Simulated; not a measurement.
# A ladder of settings on Ge(100) slab, H on both faces (72 atoms), part 2 of 3

One fixed geometry of Ge(100) slab, H on both faces (72 atoms) is solved on a ladder of settings. A setting counts as converged where the r.m.s. difference of forces stays under 1 % of the r.m.s. force.

Kohn-Sham DFT, PBE, PAW (set soft_2), plane waves.

The cell: 36 Ge and 36 H. Only the Γ point is sampled, in a cell whose shortest periodic width is 12 Å.

So far. Step 3 (Isolated slab (cell lengthened by the program)): Forces differ from the reference by 0.44 meV/Å r.m.s., 0.12 % of their size. It took 78 s and 10 cycles; the reference's time can't be set against it, since the two runs asked for unlike analyses.

## Step 4: Cutoff 600 eV

A higher cutoff tests whether the basis of the reference is converged. It goes from 420 to 600 eV.

Contents of input.yaml:

```yaml
crystal:
  lattice:
    - [12.00243, 0.0, 0.0]
    - [0.0, 12.00243, 0.0]
    - [0.0, 0.0, 18.01019]
  atoms:
    [... the 72 atom lines of step 2 ...]
kpoints:
  mp_grid: { grid: [1, 1, 1] }
hamiltonian:
  xc: pbe
scf:
  occupations: { method: fixed }
output:
  forces: true
  populations: true
  dos:
    method: { smearing: { sigma: 0.08 } }
    de: 0.1
    projected:
      site_lists:
        Ge: [Ge]
        H: [H]
        slab: [0, 1, 2, 3, 4, 5, 6, 7, 8, 9, 10, 11, 12, 13, 14, 15, 16, 17, 18, 19, 20, 21, 22, 23, 24, 25, 26, 27, 28, 29, 30, 31, 32, 33, 34, 35]
        hydrogen: [36, 37, 38, 39, 40, 41, 42, 43, 44, 45, 46, 47, 48, 49, 50, 51, 52, 53, 54, 55, 56, 57, 58, 59, 60, 61, 62, 63, 64, 65, 66, 67, 68, 69, 70, 71]
  eigenvalues: true
basis:
  ecutwfc: "600 eV"
```

Run with:

```sh
> dft run input.yaml --threads 4 --pin off --max-ram 8192MiB --backend cpu --events-out ev --progress --plain --runs-dir out
```

Numbers of over 12 decimals in the logs are rounded to 6 here.

The log of the run:

```text
[...]
Crystal: 72 atoms, lattice volume = 2594.518 Å³
Basis set: ecut = 600 eV, 86555 PW (Γ), exchange–correlation on 192×192×288 points (8 copies of the dense FFT grid, shifted against one another)
Bands: 342, of which v1, the nominal top of the filled ones, is band 270 counted from 1 (269 counted from 0)
Symmetry: 1 space group operations
[...]
k-points: 1
[...]
SCF iter   1: F=—  HF=-155174.259832 eV  |F-HF|=—  |Δ(HF+E_count)|=         —  Δρ=2.11e-3  dr2=2.35e-1  ethr=1.77e-3  ⟨swp⟩=5.0  Hψ=1069  notcnv=0  defer=67
[...]
SCF iter   8: F=—  HF=-155174.232133 eV  |F-HF|=—  |Δ(HF+E_count)|=   2.15e-6  Δρ=5.02e-6  dr2=2.35e-6  ethr=6.28e-10  ⟨swp⟩=2.0  Hψ=543  notcnv=0  defer=65
SCF iter   9: F=-155174.232134 eV  HF=-155174.232134 eV  |F-HF|=6.15e-8  |Δ(HF+E_count)|=   8.70e-8  Δρ=1.38e-6  dr2=3.66e-8  ethr=1.85e-11  ⟨swp⟩=16.0  Hψ=2077  notcnv=0
SCF 1 converged in 9 iterations: F = -155174.232134 eV  dr2 = 3.66e-8
[...]
SCF converged after 9 iterations
Free energy (F): -155174.232134 eV
[...]
Internal energy: -155174.232134 eV  (E = F + TS)
E sigma→0 (E₀):  -155174.232134 eV
Fermi energy:    -0.538280 eV
[...]
Σ components = -155174.232134   (vs F -155174.232134, Δ=0.00e0)
--- Forces (eV/Å), atoms counted from 1 ---
  atom   1  Ge     0.42557084    -0.69578380     0.98362764
  atom   2  Ge     0.00306293    -0.41727544    -0.17087709
  atom   3  Ge     0.04744981     0.29418802     0.31805334
  atom   4  Ge    -0.48988696    -0.29622975    -0.10329932
[...]
atom  72  H      0.02287298     0.20369041     0.38860990
  max |Σ_I F_I| component: 3.29e-6 eV/Å
--- Band table (eV) ---
[...]
--- Löwdin populations: 72 sites ---
  site symbol       q [e]
     0     Ge     13.8292
     1     Ge     13.9991
     2     Ge     13.9985
[...]
71      H      1.0381
  spilling = 0.003104 (of n_electrons = 540.000000)
```

Elapsed: 47 s, on 4 threads of Arm Neoverse V2, shared host; peak memory 4.2 GiB; 3 min of CPU time.

Forces differ from the reference by 1.0 meV/Å r.m.s., 0.30 % of their size, well within a tolerance of 1 %; the energy by -1.6 meV/atom.

## Step 5: Functional r2SCAN (500 eV)

The meta-GGA r2SCAN uses the kinetic energy density as well as the density and its gradient. Besides, the cutoff goes from 420 to 500 eV.

This step: Kohn-Sham DFT, r2SCAN, PAW (set soft_2), plane waves.

Edit input.yaml of step 4 so:

```diff
@@ -10,3 +10,3 @@
 hamiltonian:
-  xc: pbe
+  xc: r2scan
 scf:
@@ -15,5 +15,5 @@
   forces: true
-  populations: true
+  populations: intrinsic
   dos:
-    method: { smearing: { sigma: 0.08 } }
+    method: { smearing: { sigma: 0.15 } }
     de: 0.1
@@ -26,3 +26 @@
   eigenvalues: true
-basis:
-  ecutwfc: "600 eV"
```

The log of the run:

```text
[...]
Crystal: 72 atoms, lattice volume = 2594.518 Å³
Basis set: ecut = 500 eV, 65833 PW (Γ), exchange–correlation on 360×360×540 points (64 copies of the dense FFT grid, shifted against one another)
Bands: 342, of which v1, the nominal top of the filled ones, is band 270 counted from 1 (269 counted from 0)
Symmetry: 1 space group operations
[...]
k-points: 1
[...]
SCF iter   1: F=—  HF=-155462.255230 eV  |F-HF|=—  |Δ(HF+E_count)|=         —  Δρ=4.72e-3  dr2=4.55e-1  dr2_τ=2.23e-1  ethr=1.77e-3  ⟨swp⟩=5.0  Hψ=1069  notcnv=0  defer=67
[...]
SCF iter   9: F=—  HF=-155461.928266 eV  |F-HF|=—  |Δ(HF+E_count)|=   2.31e-7  Δρ=2.56e-6  dr2=1.62e-7  dr2_τ=3.34e-9  ethr=3.92e-10  ⟨swp⟩=2.0  Hψ=547  notcnv=0  defer=65
SCF iter  10: F=-155461.928267 eV  HF=-155461.928267 eV  |F-HF|=1.55e-8  |Δ(HF+E_count)|=   1.90e-7  Δρ=5.85e-7  dr2=5.99e-9  dr2_τ=1.95e-10  ethr=1.85e-11  ⟨swp⟩=18.0  Hψ=2037  notcnv=0
SCF 1 converged in 10 iterations: F = -155461.928267 eV  dr2 = 5.99e-9
[...]
SCF converged after 10 iterations
Free energy (F): -155461.928267 eV
[...]
Internal energy: -155461.928267 eV  (E = F + TS)
E sigma→0 (E₀):  -155461.928267 eV
Fermi energy:    -0.753463 eV
[...]
Σ components = -155461.928267   (vs F -155461.928267, Δ=0.00e0)
--- Forces (eV/Å), atoms counted from 1 ---
  atom   1  Ge     0.42452461    -0.69428148     0.97680119
  atom   2  Ge    -0.00453792    -0.41242759    -0.17101347
  atom   3  Ge     0.05431875     0.29222886     0.32689586
  atom   4  Ge    -0.50881380    -0.28685683    -0.06754501
[...]
atom  72  H      0.02439684    -0.02837480     0.23314438
  max |Σ_I F_I| component: 1.11e-5 eV/Å
--- Band table (eV) ---
[...]
--- intrinsic populations: 72 sites ---
  site symbol       q [e]
     0     Ge     13.8557
     1     Ge     14.0269
     2     Ge     14.0265
[...]
71      H      1.0590
  spilling = 0.000000 (of n_electrons = 540.000000)
```

Run time: 77 s. Hardware: 4 threads; peak memory 6.2 GiB; 5 min of CPU time.

Forces differ from the reference by 114 meV/Å r.m.s., 32 % of their size; the gap by +0.42 eV. It took 77 s and 10 cycles; the reference's time can't be set against it, since the two runs asked for unlike analyses.

## Step 6: Functional r2SCAN (500 eV)

The meta-GGA r2SCAN uses the kinetic energy density as well as the density and its gradient. Besides, the cutoff goes from 420 to 500 eV.

Edit input.yaml of step 5 so:

```diff
@@ -15,3 +15,3 @@
   forces: true
-  populations: intrinsic
+  populations: true
   dos:
```

The log of the run:

```text
[...]
Crystal: 72 atoms, lattice volume = 2594.518 Å³
Basis set: ecut = 500 eV, 65833 PW (Γ), exchange–correlation on 360×360×540 points (64 copies of the dense FFT grid, shifted against one another)
Bands: 342, of which v1, the nominal top of the filled ones, is band 270 counted from 1 (269 counted from 0)
Symmetry: 1 space group operations
[...]
k-points: 1
[...]
SCF iter   1: F=—  HF=-155462.255230 eV  |F-HF|=—  |Δ(HF+E_count)|=         —  Δρ=4.72e-3  dr2=4.55e-1  dr2_τ=2.23e-1  ethr=1.77e-3  ⟨swp⟩=5.0  Hψ=1069  notcnv=0  defer=67
[...]
SCF iter   9: F=—  HF=-155461.928266 eV  |F-HF|=—  |Δ(HF+E_count)|=   2.31e-7  Δρ=2.56e-6  dr2=1.62e-7  dr2_τ=3.34e-9  ethr=3.92e-10  ⟨swp⟩=2.0  Hψ=547  notcnv=0  defer=65
SCF iter  10: F=-155461.928267 eV  HF=-155461.928267 eV  |F-HF|=1.55e-8  |Δ(HF+E_count)|=   1.90e-7  Δρ=5.85e-7  dr2=5.99e-9  dr2_τ=1.95e-10  ethr=1.85e-11  ⟨swp⟩=18.0  Hψ=2037  notcnv=0
SCF 1 converged in 10 iterations: F = -155461.928267 eV  dr2 = 5.99e-9
[...]
SCF converged after 10 iterations
Free energy (F): -155461.928267 eV
[...]
Internal energy: -155461.928267 eV  (E = F + TS)
E sigma→0 (E₀):  -155461.928267 eV
Fermi energy:    -0.753463 eV
[...]
Σ components = -155461.928267   (vs F -155461.928267, Δ=0.00e0)
--- Forces (eV/Å), atoms counted from 1 ---
  atom   1  Ge     0.42452461    -0.69428148     0.97680119
  atom   2  Ge    -0.00453792    -0.41242759    -0.17101347
  atom   3  Ge     0.05431875     0.29222886     0.32689586
  atom   4  Ge    -0.50881380    -0.28685683    -0.06754501
[...]
atom  72  H      0.02439684    -0.02837480     0.23314438
  max |Σ_I F_I| component: 1.11e-5 eV/Å
--- Band table (eV) ---
[...]
--- Löwdin populations: 72 sites ---
  site symbol       q [e]
     0     Ge     13.8155
     1     Ge     13.9992
     2     Ge     13.9984
[...]
71      H      1.0416
  spilling = 0.003332 (of n_electrons = 540.000000)
```

It took 78 s on 4 threads; peak memory 6.2 GiB; 5.1 min of CPU time.

Forces differ from the reference by 114 meV/Å r.m.s., 32 % of their size; the gap by +0.42 eV. It took 78 s and 10 cycles; the reference's time can't be set against it, since the two runs asked for unlike analyses.

## Step 7: Other settings

Changed here: scf.initial_density.chi_scale = 0.1, scf.mixing.algorithm = "broyden" and scf.mixing.beta = 0.1.

This step: Kohn-Sham DFT, PBE, PAW (set soft_2), plane waves.

Edit input.yaml of step 6 so:

```diff
@@ -10,5 +10,7 @@
 hamiltonian:
-  xc: r2scan
+  xc: pbe
 scf:
   occupations: { method: fixed }
+  mixing: { algorithm: broyden, beta: 0.1 }
+  initial_density: { chi_scale: 0.1 }
 output:
```

The log of the run:

```text
[...]
Crystal: 72 atoms, lattice volume = 2594.518 Å³
Basis set: ecut = 420 eV, 50653 PW (Γ), exchange–correlation on 162×162×250 points (8 copies of the dense FFT grid, shifted against one another)
Bands: 342, of which v1, the nominal top of the filled ones, is band 270 counted from 1 (269 counted from 0)
Symmetry: 1 space group operations
[...]
k-points: 1
[...]
SCF iter   1: F=—  HF=-155183.078768 eV  |F-HF|=—  |Δ(HF+E_count)|=         —  Δρ=3.74e-2  dr2=3.22e1  ethr=3.10e-3  ⟨swp⟩=5.0  Hψ=1067  notcnv=0  defer=67
[...]
SCF iter  15: F=—  HF=-155174.119309 eV  |F-HF|=—  |Δ(HF+E_count)|=   1.03e-7  Δρ=2.54e-6  dr2=1.04e-7  ethr=1.12e-10  ⟨swp⟩=2.0  Hψ=366  notcnv=0  defer=65  κ⁻¹=1.1e-6(r=8)
SCF iter  16: F=-155174.119309 eV  HF=-155174.119309 eV  |F-HF|=8.50e-9  |Δ(HF+E_count)|=   5.58e-8  Δρ=1.58e-6  dr2=3.85e-8  ethr=1.85e-11  ⟨swp⟩=15.0  Hψ=1705  notcnv=0
SCF 1 converged in 16 iterations: F = -155174.119309 eV  dr2 = 3.85e-8
[...]
SCF converged after 16 iterations
Stability not checked: this state was not tested for a lower state beside it, because the mixer in use, unlike msr1, does not test its closes by its own steps (another_mixer; see scf.mixing.algorithm and scf.lower_state_search)
Free energy (F): -155174.119309 eV
[...]
Internal energy: -155174.119309 eV  (E = F + TS)
E sigma→0 (E₀):  -155174.119309 eV
Fermi energy:    -0.538064 eV
[...]
Σ components = -155174.119309   (vs F -155174.119309, Δ=0.00e0)
--- Forces (eV/Å), atoms counted from 1 ---
  atom   1  Ge     0.42550032    -0.69657540     0.98668098
  atom   2  Ge     0.00305550    -0.41727218    -0.17054407
  atom   3  Ge     0.04744931     0.29418567     0.31772753
  atom   4  Ge    -0.48978991    -0.29673313    -0.10600933
[...]
atom  72  H      0.02288387     0.20456211     0.39041209
  max |Σ_I F_I| component: 1.16e-4 eV/Å
--- Band table (eV) ---
[...]
--- Löwdin populations: 72 sites ---
  site symbol       q [e]
     0     Ge     13.8294
     1     Ge     13.9991
     2     Ge     13.9985
[...]
71      H      1.0380
  spilling = 0.003104 (of n_electrons = 540.000000)
```

Run time: 39 s. Hardware: 4 threads; peak memory 2.6 GiB; 2.5 min of CPU time.

Forces differ from the reference by 0.007 meV/Å r.m.s., 0.002 % of their size, well within a tolerance of 1 %.

## Step 8: What each setting buys

Each row is set against the plane-wave reference (Kohn-Sham DFT, PBE, PAW (set soft_2), plane waves; r.m.s. force component 0.354 eV/Å). Energies are set beside the reference only for runs with its functional, potentials and electron count. Times are for 4 threads of Arm Neoverse V2, shared host. The reference's time includes ELF and grids, which some other runs skip.

| run | Δ force, r.m.s. (meV/Å) | share of r.m.s. force (%) | Δ energy (meV/atom) | Δ gap (eV) | cycles | time | host memory (GiB) |
| --- | --- | --- | --- | --- | --- | --- | --- |
| reference | - | - | - | - | 9 | 35 s | 2.6 |
| isolated slab (cell lengthened by the program) | 0.442 | 0.125 | -0.0058 | -2.0e-4 | 10 | 78 s | 4.8 |
| cutoff 600 eV | 1.05 | 0.296 | -1.57 | 2.0e-4 | 9 | 47 s | 4.2 |
| functional r2SCAN (500 eV) | 114 | 32.2 | - | 0.416 | 10 | 77 s | 6.2 |
| functional r2SCAN (500 eV) | 114 | 32.2 | - | 0.416 | 10 | 78 s | 6.2 |
| scf.initial_density.chi_scale = 0.1, scf.mixing.algorithm = "broyden" and scf.mixing.beta = 0.1 | 0.007 | 0.002 | 0 | 0 | 16 | 39 s | 2.6 |

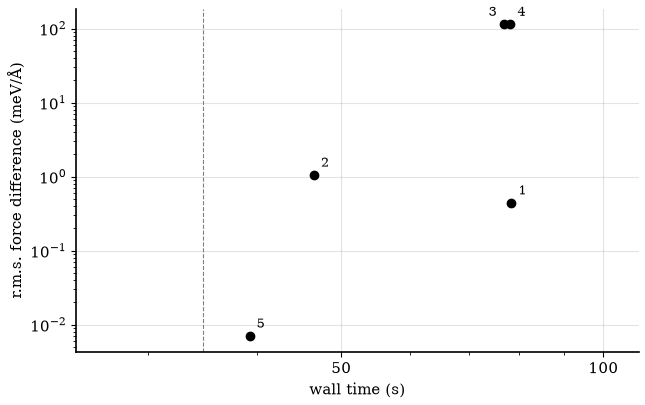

Force difference from the reference against wall time; the dashed line marks the reference's time. Points: 1 isolated slab (cell lengthened by the program); 2 cutoff 600 eV; 3 functional r2SCAN (500 eV); 4 functional r2SCAN (500 eV); 5 scf.initial_density.chi_scale = 0.1, scf.mixing.algorithm = "broyden" and scf.mixing.beta = 0.1.

## Step 9: What the reference run shows

The comparisons rest on this run, so its electronic structure is set out here.

Length of the force by element:

| element | coordination | atoms | mean length of the force (eV/Å) | spread | least | most |
| --- | --- | --- | --- | --- | --- | --- |
| Ge | all | 36 | 0.665 | 0.274 | 0.227 | 1.30 |
| H | all | 36 | 0.436 | 0.214 | 0.173 | 0.916 |

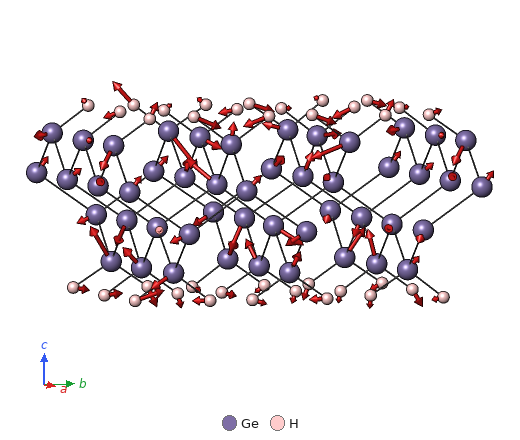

Forces as arrows; the longest in the cell is 1.30 eV/Å. Some periodic images of atoms are drawn too.

Löwdin charges by element (they lack the spilled electrons, 0.023 e an atom on average):

| element | coordination | atoms | mean charge (e) | spread | least | most |
| --- | --- | --- | --- | --- | --- | --- |
| Ge | all | 36 | 0.0851 | 0.0831 | -0.0022 | 0.177 |
| H | all | 36 | -0.0385 | 0.0019 | -0.0431 | -0.0349 |

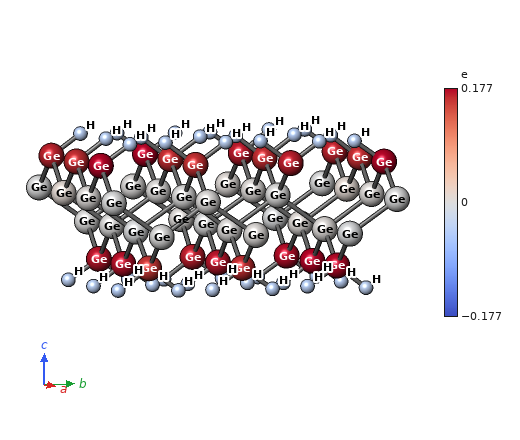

Atoms coloured by Löwdin charge. Some periodic images of atoms are drawn too.

By region:

| region | atoms | mean length of the force (eV/Å) |
| --- | --- | --- |
| slab | 36 | 0.665 |
| hydrogen | 36 | 0.436 |

Density of states as counts of states in windows of 1 eV (from the Fermi level), total and the larger projections:

| from (eV) | to (eV) | total | slab | Ge p | Ge s | H s | hydrogen |
| --- | --- | --- | --- | --- | --- | --- | --- |
| -14 | -12 | 0.0 | 0.0 | 0.0 | 0.0 | 0.0 | 0.0 |
| -12 | -11 | 2.0 | 1.7 | 0.1 | 1.6 | 0.2 | 0.2 |
| -11 | -10 | 10.4 | 9.0 | 1.7 | 7.3 | 1.3 | 1.3 |
| -10 | -9 | 21.6 | 17.7 | 3.7 | 13.9 | 3.8 | 3.8 |
| -9 | -8 | 9.1 | 6.8 | 1.8 | 5.0 | 2.3 | 2.3 |
| -8 | -7 | 10.9 | 8.4 | 2.7 | 5.7 | 2.3 | 2.3 |
| -7 | -6 | 12.0 | 9.7 | 4.7 | 5.1 | 2.1 | 2.1 |
| -6 | -5 | 7.7 | 5.7 | 3.2 | 2.5 | 1.8 | 1.8 |
| -5 | -4 | 25.8 | 14.2 | 11.5 | 2.7 | 11.2 | 11.2 |
| -4 | -3 | 7.4 | 6.5 | 6.3 | 0.1 | 0.9 | 0.9 |
| -3 | -2 | 21.6 | 18.4 | 17.8 | 0.5 | 3.1 | 3.1 |
| -2 | -1 | 33.7 | 27.0 | 26.4 | 0.5 | 6.5 | 6.5 |
| -1 | 0 | 16.8 | 14.9 | 14.9 | 0.0 | 1.7 | 1.7 |
| 0 | 1 | 1.0 | 1.0 | 1.0 | 0.0 | 0.0 | 0.0 |
| 1 | 2 | 10.1 | 8.9 | 4.3 | 4.6 | 0.7 | 0.7 |
| 2 | 3 | 22.8 | 19.0 | 13.2 | 5.7 | 2.1 | 2.1 |
| 3 | 4 | 22.1 | 15.5 | 12.9 | 2.6 | 3.0 | 3.0 |
| 4 | 5 | 39.5 | 20.7 | 16.8 | 3.9 | 5.0 | 5.0 |

With fixed occupations the program's Fermi level is the highest filled level; weight inside the gap is the broadening of levels at its edges.

Between -25 and -14 eV lie 360 more states.

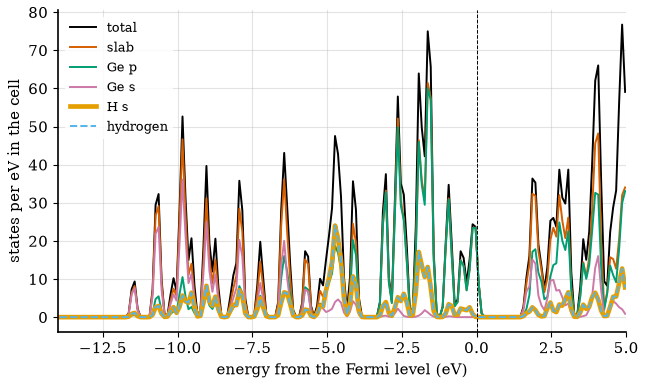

Total and projected density of states, with the broadening of the input.

The levels nearest the highest filled one (over half full), pooled over k-points and spins:

| level less the highest filled one (eV) | occupation |
| --- | --- |
| -0.523 | 2 |
| -0.466 | 2 |
| -0.252 | 2 |
| -0.113 | 2 |
| -0.0913 | 2 |
| 0 | 2 |
| 1.69 | 0 |
| 1.87 | 0 |
| 1.89 | 0 |
| 1.91 | 0 |
| 1.95 | 0 |
| 2.05 | 0 |

Planar average of the electrostatic potential energy along the normal, with the Fermi level as zero, after a running mean with a triangular window 4 Å wide at its base:

| height (Å) | potential energy (eV) |
| --- | --- |
| 0.0 | 4.73 |
| 0.7 | 4.72 |
| 1.4 | 4.72 |
| 2.2 | 4.71 |
| 2.9 | 4.70 |
| 3.6 | 4.64 |
| 4.3 | 4.19 |
| 5.0 | 2.98 |
| 5.8 | 1.00 |
| 6.5 | -1.07 |
| 7.2 | -2.49 |
| 7.9 | -3.13 |
| 8.6 | -3.29 |
| 9.2 | -3.29 |
| 9.9 | -3.20 |
| 10.7 | -2.65 |
| 11.4 | -1.38 |
| 12.1 | 0.62 |
| 12.8 | 2.68 |
| 13.5 | 4.06 |
| 14.3 | 4.64 |
| 15.0 | 4.73 |
| 15.7 | 4.74 |
| 16.4 | 4.74 |
| 17.1 | 4.73 |
| 17.9 | 4.73 |

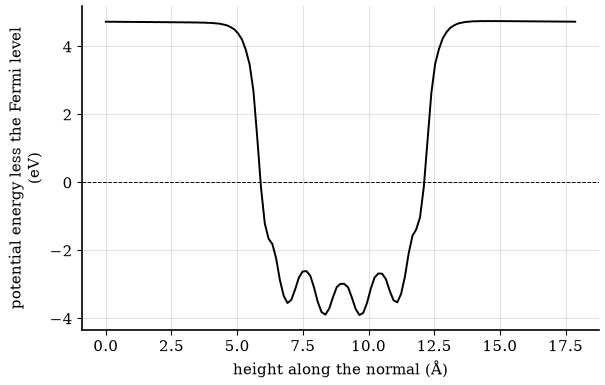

Planar average of the electrostatic potential energy; the dashed line is the Fermi level.

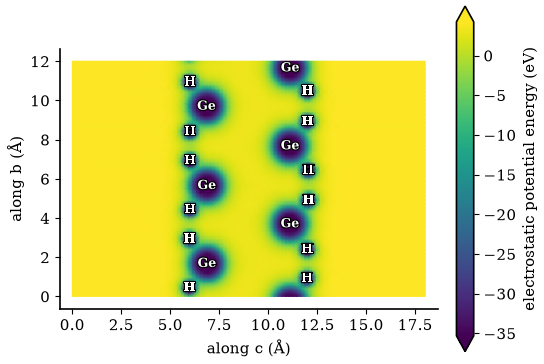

Electrostatic potential energy in the cb plane at fractional x = 0.165, with atoms of Ge and H within 0.2 Å of it. With pseudopotentials it is smooth inside the atoms' cores, unlike the true potential. The map starts off the cell's origin, so that atoms lie inside it.

(Continued in part 3 of 3.)

[Logs are printed without paths, hosts, clocks, repeated set-up lines and the standing remarks that a program may print on its own settings, such as how far it seeks lower states.]

[Hosts, paths, dates, database ids (printed as entryN), source tags and the programs' standing remarks are cut or masked in the printed files.]
